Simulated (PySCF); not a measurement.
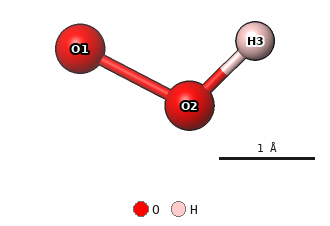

**Figure 1.** The starting structure (ball-and-stick view, seen at a tilt; atoms are numbered from 1 in the order of the input).

**HO2: geometry relaxation**

- system: HO2 (hydroperoxy), multiplicity 2, SMILES [O]O
- method: BP86/def2-SVP, UKS (PySCF 2.14.0)

The geometry comes from this level: GFN2-xTB symmetrised. Figures and captions count atoms from 1; the log counts them from 0 in places.

## Input file (input.py)
```python
from pyscf import gto, dft, symm
from pyscf.hessian import thermo
from pyscf.geomopt.geometric_solver import kernel as optimise

mol = gto.Mole()
mol.atom = 'O -0.091096 0.674562 0.025110; O 0.035554 -0.619508 -0.049170; H 0.881634 -0.873898 0.381900'
mol.spin = 1
mol.verbose = 3
mol.max_memory = 1860
mol.basis = 'def2-svp'
mol.build()

ks = dft.UKS(mol)
ks.xc = 'bp86'
ks.grids.level = 4
ks.conv_tol = 1e-10
converged, mol_eq = optimise(ks, maxsteps=80)
print('converged:', converged)
print(mol_eq.tostring())

ks.reset(mol_eq)
mol = mol_eq
ks.kernel()
etot = ks.e_tot
print(f'total energy: {etot:.8f} hartree')
hess = ks.Hessian().kernel()
modes = thermo.harmonic_analysis(mol, hess)
thermo.dump_normal_mode(mol, modes)
symm.geom.TOLERANCE = 1e-3  # for the symmetry number
th = thermo.thermo(ks, modes['freq_au'], 298.15, 101325)
thermo.dump_thermo(mol, th)
```

Hardware: 1 thread of Arm Neoverse V1, 24 GiB of memory available, shared host.

Command:
```bash
OMP_NUM_THREADS=1 python input.py
```

## Log
```
#|     Arguments passed to driver run_optimizer():      |#
customengine              <pyscf.geomopt.geometric_solver.PySCFEngine object>
maxiter                   80
----------------------------------------------------------
Custom engine selected.
Bonds will be generated from interatomic distances less than 1.20 times sum of covalent radii
9 internal coordinates being used (instead of 9 Cartesians)
Internal coordinate system (atoms numbered from 1):
Distance 1-2
Distance 2-3
Angle 1-2-3
Translation-X 1-3
Translation-Y 1-3
Translation-Z 1-3
Rotation-A 1-3
Rotation-B 1-3
Rotation-C 1-3
<class 'geometric.internal.Distance'> : 2
<class 'geometric.internal.Angle'> : 1
<class 'geometric.internal.TranslationX'> : 1
<class 'geometric.internal.TranslationY'> : 1
<class 'geometric.internal.TranslationZ'> : 1
<class 'geometric.internal.RotationA'> : 1
<class 'geometric.internal.RotationB'> : 1
<class 'geometric.internal.RotationC'> : 1
> ===== Optimization Info: ====
> Job type: Energy minimization
> Maximum number of optimization cycles: 80
> Initial / maximum trust radius (Angstrom): 0.100 / 0.300
> Convergence Criteria:
> Will converge when all 5 criteria are reached:
>  |Delta-E| < 1.00e-06
>  RMS-Grad  < 3.00e-04
>  Max-Grad  < 4.50e-04
>  RMS-Disp  < 1.20e-03
>  Max-Disp  < 1.80e-03
> === End Optimization Info ===

Geometry optimization cycle 1
Cartesian coordinates (Angstrom)
 Atom        New coordinates             dX        dY        dZ
   O  -0.091096   0.674562   0.025110    0.000000  0.000000  0.000000
   O   0.035554  -0.619508  -0.049170    0.000000  0.000000  0.000000
   H   0.881634  -0.873898   0.381900    0.000000  0.000000  0.000000

WARN: Mole.unit (angstrom) is changed to Bohr

WARN: HOMO -0.277072065431815 >= LUMO -0.277072065431815

converged SCF energy = -150.794609095043  <S^2> = 0.75139493  2S+1 = 2.0013944
--------------- UKS_Scanner gradients ---------------
         x                y                z
0 O    -0.0004675889    -0.0211020533    -0.0025862947
1 O     0.0111829141     0.0217541417     0.0084742515
2 H    -0.0107161101    -0.0006527937    -0.0058885067
----------------------------------------------
cycle 1: E = -150.794609095  dE = -150.795  norm(grad) = 0.0356687
Step    0 : Gradient = 2.059e-02/2.589e-02 (rms/max) Energy = -150.7946090950
Hessian Eigenvalues: 5.00000e-02 5.00000e-02 5.00000e-02 ... 1.60000e-01 5.07970e-01 6.65385e-01

Geometry optimization cycle 2
Cartesian coordinates (Angstrom)
 Atom        New coordinates             dX        dY        dZ
   O  -0.084375   0.678624   0.029210    0.006721  0.004062  0.004100
   O   0.024630  -0.633189  -0.056614   -0.010924 -0.013681 -0.007444
   H   0.885862  -0.864257   0.385261    0.004228  0.009641  0.003361
converged SCF energy = -150.795343985685  <S^2> = 0.7514114  2S+1 = 2.0014109
--------------- UKS_Scanner gradients ---------------
         x                y                z
0 O     0.0010923418    -0.0088437062    -0.0003851829
1 O    -0.0012127048     0.0083316813     0.0002636083
2 H     0.0001197508     0.0005115068     0.0001210705
----------------------------------------------
cycle 2: E = -150.795343986  dE = -0.000734891  norm(grad) = 0.0122801
Step    1 : Displace = 1.369e-02/1.904e-02 (rms/max) Trust = 1.000e-01 (=) Grad = 7.090e-03/8.919e-03 (rms/max) E (change) = -150.7953439857 (-7.349e-04) Quality = 1.179
Hessian Eigenvalues: 5.00000e-02 5.00000e-02 5.00000e-02 ... 1.81266e-01 4.26691e-01 5.66629e-01

Geometry optimization cycle 3
Cartesian coordinates (Angstrom)
 Atom        New coordinates             dX        dY        dZ
   O  -0.087345   0.685742   0.028396   -0.002970  0.007117 -0.000814
   O   0.025691  -0.636257  -0.056383    0.001060 -0.003068  0.000231
   H   0.887798  -0.868284   0.385866    0.001936 -0.004027  0.000605
converged SCF energy = -150.795427658931  <S^2> = 0.75141886  2S+1 = 2.0014184
--------------- UKS_Scanner gradients ---------------
         x                y                z
0 O    -0.0004942311     0.0000624853    -0.0002617144
1 O    -0.0005988544     0.0009812166    -0.0002155175
2 H     0.0010922208    -0.0010442305     0.0004769072
----------------------------------------------
cycle 3: E = -150.795427659  dE = -8.36732e-05  norm(grad) = 0.00204825
Step    2 : Displace = 5.509e-03/7.751e-03 (rms/max) Trust = 1.414e-01 (+) Grad = 1.183e-03/1.585e-03 (rms/max) E (change) = -150.7954276589 (-8.367e-05) Quality = 0.938
Hessian Eigenvalues: 5.00000e-02 5.00000e-02 5.00000e-02 ... 1.80253e-01 4.69761e-01 5.45275e-01

Geometry optimization cycle 4
Cartesian coordinates (Angstrom)
 Atom        New coordinates             dX        dY        dZ
   O  -0.085408   0.684581   0.029322    0.001937 -0.001161  0.000926
   O   0.024969  -0.638241  -0.057002   -0.000722 -0.001985 -0.000619
   H   0.886611  -0.865121   0.385570   -0.001187  0.003163 -0.000296
converged SCF energy = -150.79543501277  <S^2> = 0.75141689  2S+1 = 2.0014164
--------------- UKS_Scanner gradients ---------------
         x                y                z
0 O     0.0000318711    -0.0000459152     0.0000118090
1 O    -0.0004782901     0.0001203129    -0.0002453046
2 H     0.0004456027    -0.0000749008     0.0002330932
----------------------------------------------
cycle 4: E = -150.795435013  dE = -7.35384e-06  norm(grad) = 0.000751784
Step    3 : Displace = 2.727e-03/3.384e-03 (rms/max) Trust = 2.000e-01 (+) Grad = 4.340e-04/5.508e-04 (rms/max) E (change) = -150.7954350128 (-7.354e-06) Quality = 1.054
Hessian Eigenvalues: 4.99996e-02 5.00000e-02 5.00000e-02 ... 1.91190e-01 4.68659e-01 4.83399e-01

Geometry optimization cycle 5
Cartesian coordinates (Angstrom)
 Atom        New coordinates             dX        dY        dZ
   O  -0.085373   0.684546   0.029341    0.000036 -0.000035  0.000019
   O   0.025208  -0.638331  -0.056889    0.000239 -0.000089  0.000113
   H   0.886365  -0.864979   0.385452   -0.000246  0.000142 -0.000118
converged SCF energy = -150.795435323396  <S^2> = 0.75141635  2S+1 = 2.0014159
--------------- UKS_Scanner gradients ---------------
         x                y                z
0 O     0.0000119920    -0.0000190783     0.0000039911
1 O    -0.0000724267     0.0000189165    -0.0000362448
2 H     0.0000596020    -0.0000003494     0.0000318402
----------------------------------------------
cycle 5: E = -150.795435323  dE = -3.10626e-07  norm(grad) = 0.000109577
```

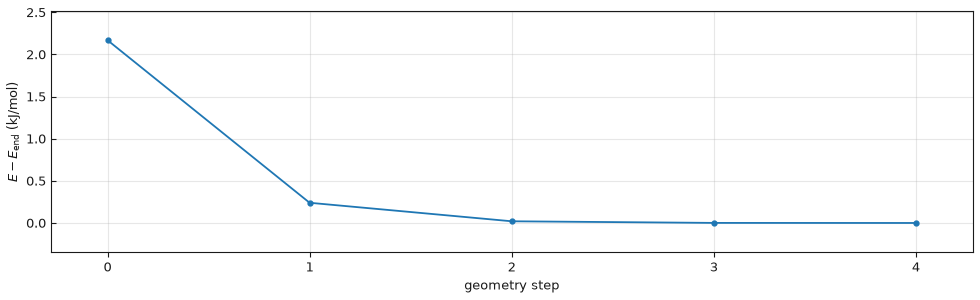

**Figure 2.** Progress of the relaxation, step by step (steps are counted from 0).

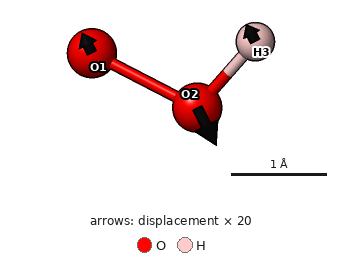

**Figure 3.** The starting structure with the displacements as black arrows, magnified 20 times (ball-and-stick view, seen at a tilt). The two geometries are laid on each other by the best rigid fit. The largest move after the best rigid fit is that of O2, 0.023 Å. Largest moves by element: O 0.023 Å, H 0.011 Å. Among the contacts that change: O1–O2 1.302 → 1.330 Å, O2–H3 0.983 → 0.994 Å. Among the angles that change: O1–O2–H3 108.4° → 105.7°. The energy falls by 2.17 kJ/mol in 4 geometry steps. The largest force component goes from 1.1 to 0.0037 eV/Å. (Atoms are counted from 1 in the order of the input.)

```
Step    4 : Displace = 2.412e-04/3.184e-04 (rms/max) Trust = 2.828e-01 (+) Grad = 6.326e-05/8.317e-05 (rms/max) E (change) = -150.7954353234 (-3.106e-07) Quality = 1.104
Hessian Eigenvalues: 4.99996e-02 5.00000e-02 5.00000e-02 ... 1.91190e-01 4.68659e-01 4.83399e-01
Converged! =D

converged: True
O          -0.08537294        0.68454609        0.02934128
O           0.02520776       -0.63833065       -0.05688855
H           0.88636540       -0.86497913        0.38545178

WARN: HOMO -0.280646003265641 >= LUMO -0.280646003265641

converged SCF energy = -150.795435323422  <S^2> = 0.75141635  2S+1 = 2.0014159
total energy: -150.79543532 hartree
Mode                                 0                   1                   2
Irrep
Freq [cm^-1]                     1122.6092           1378.7191           3378.8090
Reduced mass [au]                   9.1065              1.1809              1.0704
Force const [Dyne/A]                6.7618              1.3225              7.2000
Char temp [K]                    1615.1848           1983.6699           4861.3538
Normal mode                   x     y     z       x     y     z       x     y     z
       0   O                 0.00 -0.16 -0.02    0.04 -0.07  0.02   -0.00 -0.00 -0.00
       1   O                -0.00  0.18  0.02   -0.05  0.01 -0.02    0.05 -0.01  0.03
       2   H                -0.03 -0.22 -0.04    0.06  0.90  0.13   -0.84  0.18 -0.44
temperature 298.1500 [K]
pressure 101325.00 [Pa]
Rotational constants [GHz] 600.27092 33.55381 31.77752
Symmetry number 1
Zero-point energy (ZPE) 0.01340 [Eh]   35171.032 [J/mol]
                           tot       elec      trans        rot        vib
Entropy [J/mol/K]       229.022      5.763    152.355     70.583      0.320
Cv [J/mol/K]             26.512      0.000     12.472     12.472      1.569
Cp [J/mol/K]             34.827      0.000     20.786     12.472      1.569
Internal energy [J/mol]                      3718.434   3718.434  35252.213
Internal energy [Eh]   -150.77918  -150.79544
Enthalpy [J/mol]                             6197.391   3718.434  35252.213
Enthalpy [Eh]          -150.77823
Gibbs free energy [J/mol]                  -39227.386 -17325.877  35156.804
Gibbs free energy [Eh] -150.80424
```

## Trajectory as extended XYZ (Å, eV, eV/Å), 5 frames, from step=0 to step=4
```
3
Properties=species:S:1:pos:R:3:forces:R:3 step=0 energy=-4103.33035
O    -0.0911    0.6746    0.0251    0.0240   1.0851   0.1330
O     0.0356   -0.6195   -0.0492   -0.5750  -1.1186  -0.4358
H     0.8816   -0.8739    0.3819    0.5510   0.0336   0.3028
3
Properties=species:S:1:pos:R:3:forces:R:3 step=1 energy=-4103.35035
O    -0.0844    0.6786    0.0292   -0.0562   0.4548   0.0198
O     0.0246   -0.6332   -0.0566    0.0624  -0.4284  -0.0136
H     0.8859   -0.8643    0.3853   -0.0062  -0.0263  -0.0062
3
Properties=species:S:1:pos:R:3:forces:R:3 step=2 energy=-4103.35263
O    -0.0873    0.6857    0.0284    0.0254  -0.0032   0.0135
O     0.0257   -0.6363   -0.0564    0.0308  -0.0505   0.0111
H     0.8878   -0.8683    0.3859   -0.0562   0.0537  -0.0245
3
Properties=species:S:1:pos:R:3:forces:R:3 step=3 energy=-4103.35283
O    -0.0854    0.6846    0.0293   -0.0016   0.0024  -0.0006
O     0.0250   -0.6382   -0.0570    0.0246  -0.0062   0.0126
H     0.8866   -0.8651    0.3856   -0.0229   0.0039  -0.0120
3
Properties=species:S:1:pos:R:3:forces:R:3 step=4 energy=-4103.35283
O    -0.0854    0.6845    0.0293   -0.0006   0.0010  -0.0002
O     0.0252   -0.6383   -0.0569    0.0037  -0.0010   0.0019
H     0.8864   -0.8650    0.3855   -0.0031   0.0000  -0.0016
```

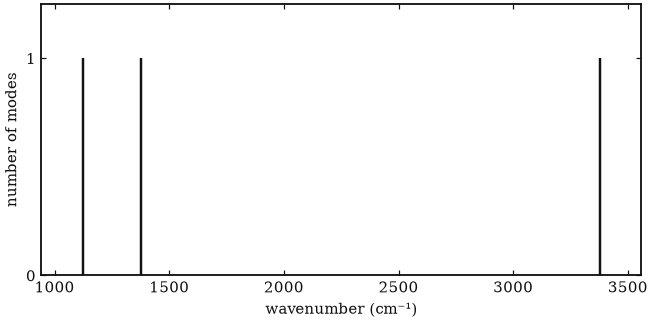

**Figure 4.** Harmonic vibrational wavenumbers from the force constants; neighbouring modes closer than 10 cm⁻¹ are counted in one stick. 3 modes from 1123 to 3379 cm⁻¹, none imaginary.

## Key numbers

```json
{"quantity": "outcome", "value": "converged"}
{"quantity": "total energy", "value": "−150.795435 hartree"}
{"quantity": "basis functions", "value": "33"}
{"quantity": "⟨S²⟩", "value": "0.751"}
{"quantity": "zero-point energy", "value": "0.013396 hartree"}
{"quantity": "dipole moment", "value": "2.32 D"}
{"quantity": "wavenumbers, lowest and highest", "value": "1123 and 3379 cm⁻¹"}
{"quantity": "wall time", "value": "28 s"}
{"quantity": "peak memory", "value": "0.66 GiB"}
```
